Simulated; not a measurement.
## BSiH6F: geometry relaxation

System: BSiH6F.
Method: RKS B3LYP-D4/def2-SVP.

The input holds or restrains some coordinates. It belongs to a series of runs on one base structure; here: pulled along the bonds that form and break, towards end A. Figures and captions count atoms from 1; the log counts them from 0 in places.

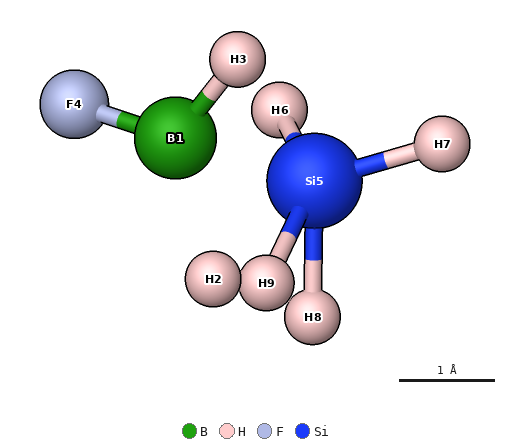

**Figure 1.** The input geometry (ball-and-stick view, seen at a tilt; atoms are numbered from 1 in the order of the input). Bond lengths as drawn: B–F 1.32 Å, B–H 1.19 Å and H–Si 1.46 to 1.59 Å.

Input file
```yaml
crystal:
  periodic: [false, false, false]
  atoms:
    - { symbol: B, position_ang: [0.0, 0.0, 0.0] }
    - { symbol: H, position_ang: [0.0, 0.0, 1.54] }
    - { symbol: H, position_ang: [1.0305, 0.0, -0.595] }
    - { symbol: F, position_ang: [-1.1431, 0.0, -0.66] }
    - { symbol: Si, position_ang: [0.094, -2.1331, 0.7095] }
    - { symbol: H, position_ang: [-0.6959, -2.9783, -0.1812] }
    - { symbol: H, position_ang: [1.4817, -2.5871, 0.7061] }
    - { symbol: H, position_ang: [-0.4425, -2.2202, 2.0645] }
    - { symbol: H, position_ang: [0.0384, -0.8711, 1.6809] }
basis:
  gaussian: { orbitals: def2-SVP }
hamiltonian:
  xc: b3lyp
  dispersion: d4
relax:
  f_tol: 0.15
  max_steps: 25
  restrain:
    - { distance: [0, 4], at: 3.15, k: 30.0 }
    - { distance: [8, 1], at: 1.86, k: 30.0 }
    - { distance: [0, 1], at: 1.19, k: 30.0 }
    - { distance: [8, 4], at: 1.46, k: 30.0 }
output:
  orbitals: {}
```

Launched with:
```bash
dft run input.yaml --threads 1 --pin off --max-ram 2048MiB --backend cpu --events-out ev --progress --plain --runs-dir out
```

Log
```
The last accepted step is kept in [file] (removed where the run ends without a failure and the disk answers)
Engine: dft, aarch64-unknown-linux-gnu
Functional definition: B3LYP
  parameter a0 = 0.2
  parameter ax = 0.72
  parameter ac = 0.81
  exchange = (1 - a0 - ax)*slater_x + ax*b88_x + a0*exact_x
  correlation = (1 - ac)*vwn_rpa_c + ac*lyp_c
805 factors; integrals over basis functions are off by at most 4.8e-4 eV
mean field evaluation 1: about -11358.9976 eV, gradient 2.5e1 eV
mean field evaluation 2: about -11357.9615 eV, gradient 3.8e1 eV
mean field evaluation 4: about -11360.3302 eV, gradient 1.0e0 eV
mean field evaluation 8: about -11360.3561 eV, gradient 4.1e-2 eV
mean field evaluation 16: about -11360.3561 eV, gradient 3.2e-5 eV
mean field -11360.35607515 eV, -417.4853854358 hartree, gradient 3.2e-5 eV, S^2 0.000000; 0 other end points of the search recorded, 0 dependent functions left out
the calculation of the forces begins
reference -11360.35630666 eV, -417.4853939438 hartree; 17, 17 occupied and 59, 59 virtual orbitals, 805 factors
relax step   1: F+E_penalty+E_count = -11360.57272139 eV  Δ(F+E_penalty+E_count) = +0.000e0 eV  max|allowed force component| = 3.641e0 eV/Å  E_restraint = 28.56633130 eV  max|allowed force component, restraints' pulls added| = 3.254e1 eV/Å  Δτ_max = 0.0000 Å  (26 SCF iters, accepted)
  distance B 0 - Si 4 = 2.2500 Å
  distance H 8 - H 1 = 0.8833 Å
  distance B 0 - H 1 = 1.5400 Å
  distance H 8 - Si 4 = 1.5935 Å
these checks for a lower state are left out or cut short: starts, cluster_reference, orbital_swaps, neighbouring_geometries, increment
807 factors; integrals over basis functions are off by at most 8.2e-4 eV
mean field -11360.89760883 eV, -417.5052864315 hartree, gradient 2.2e-5 eV, S^2 0.000000; 0 other end points of the search recorded, 0 dependent functions left out
[... from here on the field's lines of each further geometry are left out, up to the last ...]
relax step   2: F+E_penalty+E_count = -11361.11437155 eV  Δ(F+E_penalty+E_count) = -5.417e-1 eV  max|allowed force component| = 2.620e0 eV/Å  E_restraint = 13.36019428 eV  max|allowed force component, restraints' pulls added| = 2.126e1 eV/Å  Δτ_max = 0.1949 Å  (32 SCF iters, accepted)
relax step   3: F+E_penalty+E_count = -11361.65269934 eV  Δ(F+E_penalty+E_count) = -5.383e-1 eV  max|allowed force component| = 2.399e0 eV/Å  E_restraint = 3.68788796 eV  max|allowed force component, restraints' pulls added| = 1.125e1 eV/Å  Δτ_max = 0.1949 Å  (32 SCF iters, accepted)
relax step   4: F+E_penalty+E_count = -11362.43675776 eV  Δ(F+E_penalty+E_count) = -7.841e-1 eV  max|allowed force component| = 2.401e0 eV/Å  E_restraint = 0.36348234 eV  max|allowed force component, restraints' pulls added| = 3.729e0 eV/Å  Δτ_max = 0.1997 Å  (26 SCF iters, accepted)
relax step   5: F+E_penalty+E_count = -11363.46917877 eV  Δ(F+E_penalty+E_count) = -1.032e0 eV  max|allowed force component| = 1.949e0 eV/Å  E_restraint = 0.07540667 eV  max|allowed force component, restraints' pulls added| = 1.949e0 eV/Å  Δτ_max = 0.1950 Å  (26 SCF iters, accepted)
relax step   6: F+E_penalty+E_count = -11364.21786652 eV  Δ(F+E_penalty+E_count) = -7.487e-1 eV  max|allowed force component| = 1.246e0 eV/Å  E_restraint = 0.03901423 eV  max|allowed force component, restraints' pulls added| = 1.246e0 eV/Å  Δτ_max = 0.1962 Å  (27 SCF iters, accepted)
relax step   7: F+E_penalty+E_count = -11364.61530527 eV  Δ(F+E_penalty+E_count) = -3.974e-1 eV  max|allowed force component| = 5.730e-1 eV/Å  E_restraint = 0.02367594 eV  max|allowed force component, restraints' pulls added| = 5.827e-1 eV/Å  Δτ_max = 0.1950 Å  (27 SCF iters, accepted)
relax step   8: F+E_penalty+E_count = -11364.69646134 eV  Δ(F+E_penalty+E_count) = -8.116e-2 eV  max|allowed force component| = 5.041e-1 eV/Å  E_restraint = 0.00684309 eV  max|allowed force component, restraints' pulls added| = 1.688e-1 eV/Å  Δτ_max = 0.1733 Å  (25 SCF iters, accepted)
the calculation of the forces begins
reference -11364.52356265 eV, -417.6385377768 hartree; 17, 17 occupied and 59, 59 virtual orbitals, 805 factors
relax step   9: F+E_penalty+E_count = -11364.70326690 eV  Δ(F+E_penalty+E_count) = -6.806e-3 eV  max|allowed force component| = 5.151e-1 eV/Å  E_restraint = 0.00867991 eV  max|allowed force component, restraints' pulls added| = 3.482e-2 eV/Å  Δτ_max = 0.0464 Å  (26 SCF iters, accepted)
```

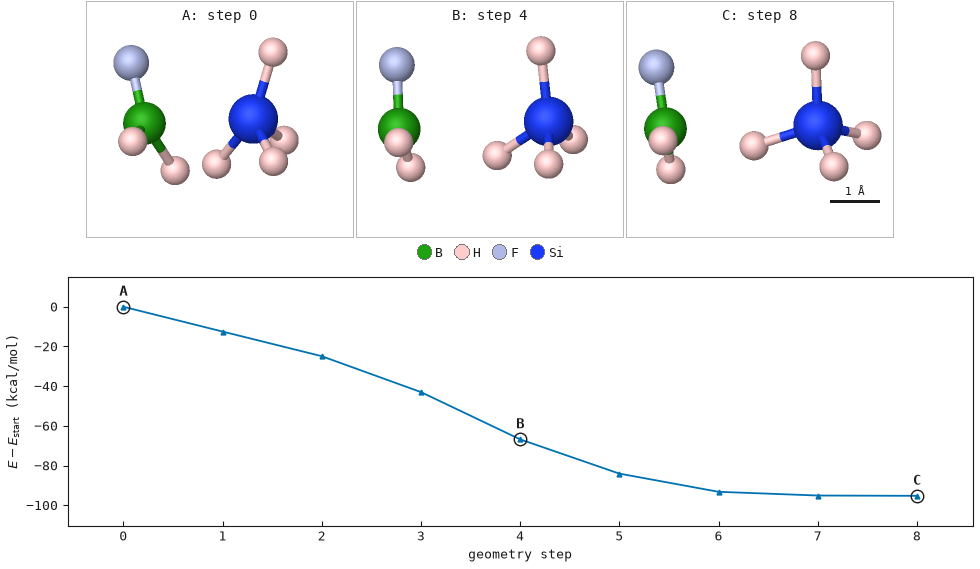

**Figure 2.** Frames of the restrained relaxation (ball-and-stick view, seen at a tilt) above the curves, on which the letters mark them (the first geometry is step 0 here and step 1 in the log).

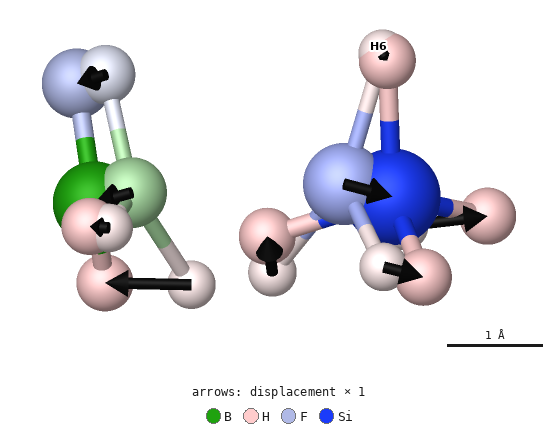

**Figure 3.** Start (faint) and end (solid) with the displacements as black arrows, at true length (ball-and-stick view, seen at a tilt). The two geometries are laid on each other by the best rigid fit. The energy falls by 95.3 kcal/mol in 8 geometry steps. The largest force component goes from 3.6 to 0.52 eV/Å. The atom that moves furthest after the best rigid fit is H2 (0.91 Å). By element the largest moves are H 0.91 Å, Si 0.53 Å, B 0.43 Å, F 0.37 Å. Among the contacts that change: B1–H2 1.540 → 1.195 Å, Si5–H9 1.594 → 1.478 Å, Si5–H6 1.460 → 1.488 Å, B1–H3 1.190 → 1.208 Å. New bonds form: B1–H2 (1.54 → 1.19 Å). Among the angles that change: H8–Si5–H9 57.9° → 107.5°, H6–Si5–H9 144.2° → 109.5°, H2–B1–H3 120.0° → 123.4°. (Atoms are counted from 1 in the order of the input.)

```
  distance B 0 - Si 4 = 3.1494 Å
  distance H 8 - H 1 = 1.8749 Å
  distance B 0 - H 1 = 1.1949 Å
  distance H 8 - Si 4 = 1.4782 Å
805 factors; integrals over basis functions are off by at most 8.8e-4 eV
mean field -11364.52331204 eV, -417.6385285670 hartree, gradient 2.5e-5 eV, S^2 0.000000; 1 other end points of the search recorded, 0 dependent functions left out
the calculation of the forces begins
reference -11364.52356265 eV, -417.6385377768 hartree; 17, 17 occupied and 59, 59 virtual orbitals, 805 factors
Total energy: -11364.70351751 eV, -417.6451509959 hartree
Atom 0 at    -0.024907     0.428290    -0.002765 Å, force    -0.037474    -0.052905    -0.121796 eV/Å
Atom 1 at     0.003210     0.822235     1.125016 Å, force    -0.008580     0.480040     0.121130 eV/Å
Atom 2 at     0.967615     0.188166    -0.647810 Å, force     0.001344    -0.002395    -0.019204 eV/Å
Atom 3 at    -1.200655     0.350533    -0.616595 Å, force     0.024107     0.008576    -0.002840 eV/Å
Atom 4 at     0.124689    -2.527158     1.075081 Å, force     0.012795    -0.515108    -0.017894 eV/Å
Atom 5 at    -0.644341    -3.008735    -0.103698 Å, force     0.000600     0.008139    -0.006718 eV/Å
Atom 6 at     1.551526    -2.935230     0.963787 Å, force     0.006481    -0.002632     0.003322 eV/Å
Atom 7 at    -0.472341    -3.056078     2.332926 Å, force     0.002100    -0.011927     0.000145 eV/Å
Atom 8 at     0.058304    -1.051823     1.138858 Å, force    -0.001373     0.088212     0.043856 eV/Å
Dipole moment:     0.121811    -0.172821     0.144956 e Å
```

Trajectory as extended XYZ (Å, eV, eV/Å), 9 frames, from step=1 to step=9
```
9
Properties=species:S:1:pos:R:3:forces:R:3 step=1 energy=-11360.57272
B     0.0000    0.0000    0.0000    0.5529  -3.1790   1.4428
H     0.0000    0.0000    1.5400    0.1095   3.6411  -0.3720
H     1.0305    0.0000   -0.5950    0.6718   0.7525   0.7389
F    -1.1431    0.0000   -0.6600   -1.4426   1.1126   0.2568
Si    0.0940   -2.1331    0.7095    0.9567  -1.9817  -2.7754
H    -0.6959   -2.9783   -0.1812   -0.5437  -0.4592  -0.1582
H     1.4817   -2.5871    0.7061    0.5874  -0.4582   0.3397
H    -0.4425   -2.2202    2.0645   -0.3094  -0.5681   1.1346
H     0.0384   -0.8711    1.6809   -0.5826   1.1401  -0.6072
9
Properties=species:S:1:pos:R:3:forces:R:3 step=2 energy=-11361.11437
B    -0.0046    0.1279    0.0183    0.1308  -0.8391   2.6202
H    -0.0050    0.1732    1.4509   -0.1096   2.4441  -2.2955
H     1.0340    0.0089   -0.5854    0.1447   0.1538   0.3810
F    -1.1513    0.0117   -0.6536   -0.3803   0.4505   0.3461
Si    0.1062   -2.2762    0.7512    0.8547  -0.3418  -0.2069
H    -0.7053   -2.9908   -0.1873   -0.8509  -0.1433  -0.5968
H     1.4966   -2.5976    0.7101    1.0622  -0.7073   0.2326
H    -0.4476   -2.2294    2.0820   -0.5929  -1.6870   1.6991
H     0.0401   -1.0176    1.6788   -0.2586   0.6702  -2.1798
9
Properties=species:S:1:pos:R:3:forces:R:3 step=3 energy=-11361.65270
B    -0.0125    0.2843    0.0529    0.1635  -2.0583   0.6455
H    -0.0125    0.3292    1.3343   -0.2672   1.7932  -1.6486
H     1.0288    0.0050   -0.5808   -0.4623   0.7313   0.4918
F    -1.1450    0.0102   -0.6459    0.3878   0.8889   0.6982
Si    0.1200   -2.3983    0.8107    0.2618   0.0253   0.2197
H    -0.7157   -2.9850   -0.1955   -0.7140   0.1647  -0.6683
H     1.5128   -2.6072    0.7122    1.3837  -0.7410   0.1277
H    -0.4578   -2.2612    2.1096   -0.8563  -2.3994   2.0883
H     0.0450   -1.1668    1.6673    0.1031   1.5953  -1.9542
9
Properties=species:S:1:pos:R:3:forces:R:3 step=4 energy=-11362.43676
B     0.0072    0.3612    0.0385   -1.0907  -2.3026  -0.4032
H    -0.0265    0.4970    1.2269   -0.1656   1.3774  -0.0808
H     0.9918    0.0471   -0.5682    0.4784   0.6321  -0.1291
F    -1.1361    0.0531   -0.6404    0.6755   0.9737   0.6692
Si    0.1290   -2.5328    0.8940   -0.1421   0.3684   0.1878
H    -0.7297   -2.9621   -0.2131   -0.2053   0.2811  -0.1807
H     1.5504   -2.6355    0.7192    0.8785  -0.7190   0.1085
H    -0.4885   -2.3824    2.1888   -0.6290  -2.4012   1.5832
H     0.0655   -1.2355    1.6192    0.2004   1.7901  -1.7548
9
Properties=species:S:1:pos:R:3:forces:R:3 step=5 energy=-11363.46918
B    -0.0025    0.3567    0.0273   -0.4615  -1.4045  -0.0559
H    -0.0444    0.6277    1.2032   -0.0799   0.9106  -0.3498
H     1.0137    0.0923   -0.5853   -0.0109   0.4300   0.0964
F    -1.1474    0.1066   -0.6396    0.4780   0.5565   0.4013
Si    0.1284   -2.5924    0.9576   -0.2568   1.2458   0.3304
H    -0.7273   -2.9428   -0.2040    0.0259   0.0776   0.1195
H     1.5700   -2.6899    0.7390    0.4020  -0.7650   0.1552
H    -0.5122   -2.5558    2.2747   -0.2043  -1.9487   0.7697
H     0.0848   -1.1922    1.4918    0.1074   0.8977  -1.4667
9
Properties=species:S:1:pos:R:3:forces:R:3 step=6 energy=-11364.21787
B    -0.0095    0.3770    0.0210   -0.0879  -0.9082   0.1694
H    -0.0515    0.7302    1.1722   -0.0535   0.7117  -0.2355
H     1.0152    0.1284   -0.5782   -0.0167   0.2875   0.0296
F    -1.1491    0.1438   -0.6317    0.0894   0.3379   0.0803
Si    0.1245   -2.5775    1.0026   -0.1541   1.0879   0.3196
H    -0.7168   -2.9476   -0.1732    0.0774  -0.0181   0.2000
H     1.5768   -2.7769    0.7692   -0.0203  -0.5899   0.2145
H    -0.5165   -2.7428    2.3339    0.1296  -1.2464   0.0934
H     0.0900   -1.1244    1.3489    0.0361   0.3376  -0.8713
9
Properties=species:S:1:pos:R:3:forces:R:3 step=7 energy=-11364.61530
B    -0.0180    0.4013    0.0092    0.1160  -0.3701   0.0156
H    -0.0568    0.7972    1.1378   -0.0510   0.5730   0.0264
H     1.0118    0.1819   -0.5879   -0.0186   0.1021   0.0076
F    -1.1557    0.2210   -0.6487   -0.0980   0.1156  -0.0472
Si    0.1230   -2.5435    1.0484   -0.0287   0.1279   0.2383
H    -0.7015   -2.9629   -0.1240    0.0426   0.0154   0.1510
H     1.5656   -2.8812    0.8225   -0.2334  -0.2173   0.2037
H    -0.4908   -2.9335    2.3654    0.2566  -0.4391  -0.2836
H     0.0854   -1.0700    1.2422    0.0146   0.0924  -0.3118
9
Properties=species:S:1:pos:R:3:forces:R:3 step=8 energy=-11364.69646
B    -0.0304    0.4245    0.0063   -0.0112   0.1318  -0.2501
H    -0.0189    0.8083    1.1394   -0.0207   0.4143   0.1086
H     0.9742    0.2049   -0.6337   -0.0563  -0.0407   0.0488
F    -1.1937    0.3899   -0.6401    0.0899  -0.0727   0.0910
Si    0.1279   -2.5362    1.0727   -0.0027  -0.5041  -0.0324
H    -0.6478   -3.0458   -0.0866   -0.0423   0.0072  -0.0391
H     1.5485   -2.9502    0.9500    0.0687  -0.0109   0.0235
H    -0.4609   -3.0239    2.3468   -0.0107  -0.0551   0.0498
H     0.0641   -1.0614    1.1099   -0.0146   0.1302  -0.0002
9
Properties=species:S:1:pos:R:3:forces:R:3 step=9 energy=-11364.70327
B    -0.0249    0.4283   -0.0028   -0.0375  -0.0529  -0.1218
H     0.0032    0.8222    1.1250   -0.0086   0.4800   0.1211
H     0.9676    0.1882   -0.6478    0.0013  -0.0024  -0.0192
F    -1.2007    0.3505   -0.6166    0.0241   0.0086  -0.0028
Si    0.1247   -2.5272    1.0751    0.0128  -0.5151  -0.0179
H    -0.6443   -3.0087   -0.1037    0.0006   0.0081  -0.0067
H     1.5515   -2.9352    0.9638    0.0065  -0.0026   0.0033
H    -0.4723   -3.0561    2.3329    0.0021  -0.0119   0.0001
H     0.0583   -1.0518    1.1389   -0.0014   0.0882   0.0439
```

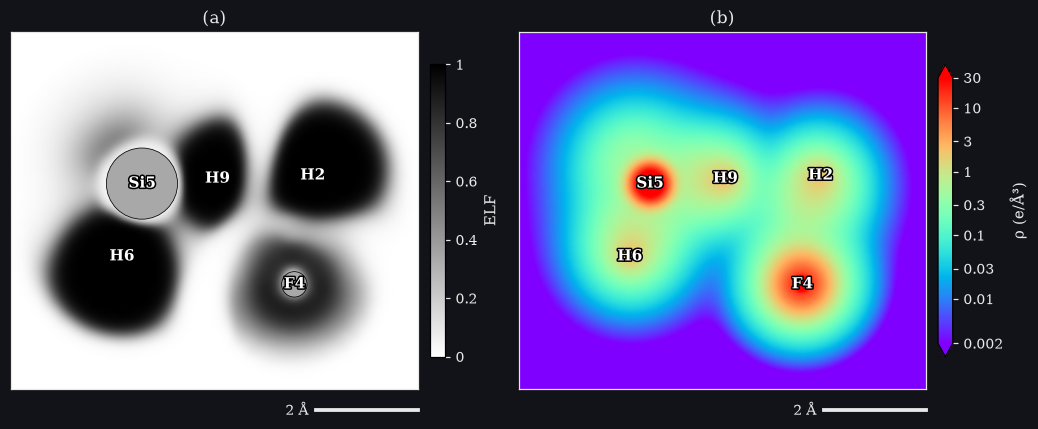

**Figure 4.** (a) electron localisation function; (b) electron density on the plane of atoms H6, Si5 and H9. Grey discs, where drawn, cover atomic cores. Atoms in the plane: H, F and Si.

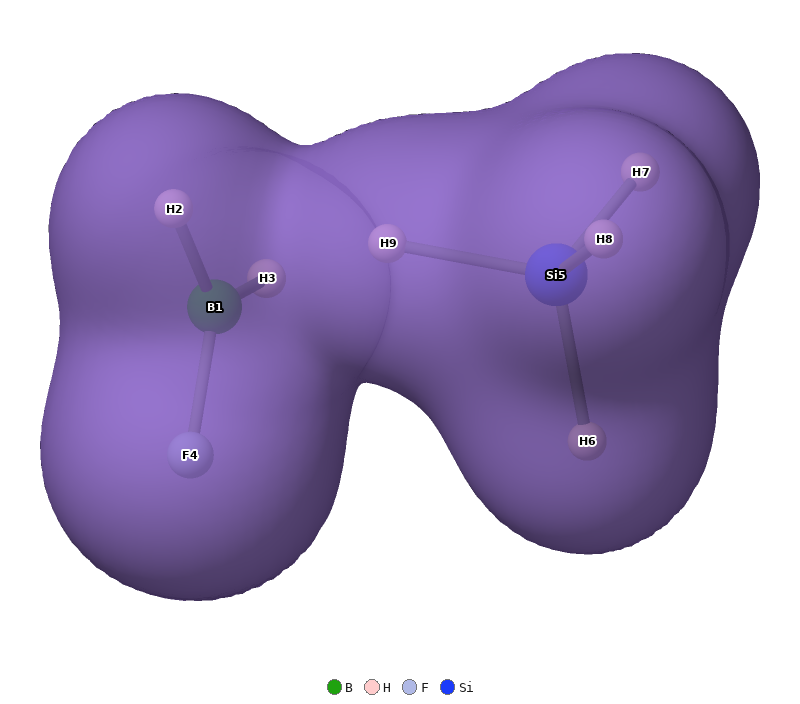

**Figure 5.** Isosurface of the total electron density at 0.05 e/Å³ (purple), seen at a tilt. At this value the surface is in one piece. On the grid the lowest density along these lines, outside the cores, is 0.23 e/Å³ (B···H, 1.87 Å), 1.4 e/Å³ (B–F, 1.33 Å), 1.2 e/Å³ (B–H, 1.19 Å) and 0.75 e/Å³ (Si–H, 1.48 Å).

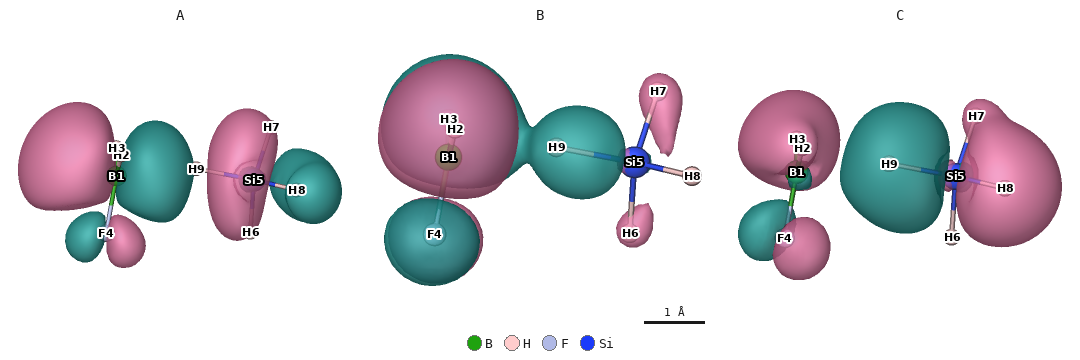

**Figure 6.** Three frontier orbitals at ±0.08 Å⁻³ᐟ² (teal and pink are the two phases). C is the HOMO−1 (−9.74 eV). Its weight (Hirshfeld) is mainly on Si5 (30 %), H9 (20 %), H8 (15 %), B1 (10 %) and H3 (10 %). B is the HOMO (−8.72 eV). Its weight (Hirshfeld) is mainly on B1 (30 %), H2 (25 %), F4 (20 %) and H3 (15 %). A is the LUMO (−0.88 eV). Its weight (Hirshfeld) is mainly on B1 (50 %), Si5 (20 %) and F4 (10 %). The HOMO–LUMO gap is 7.84 eV between the orbital energies.

Key numbers

```json
{"quantity": "outcome", "value": "converged under the restraints of the input"}
{"quantity": "total energy", "value": "−11364.7035 eV"}
{"quantity": "mean-field energy", "value": "−11364.5236 eV"}
{"quantity": "largest force (length of the vector) at the end, held atoms and coordinates included", "value": "0.516 eV/Å"}
{"quantity": "hardware", "value": "1 thread of Arm Neoverse V2, 24 GiB of memory available, shared host"}
{"quantity": "wall time", "value": "20 s"}
{"quantity": "peak memory", "value": "0.16 GiB"}
```
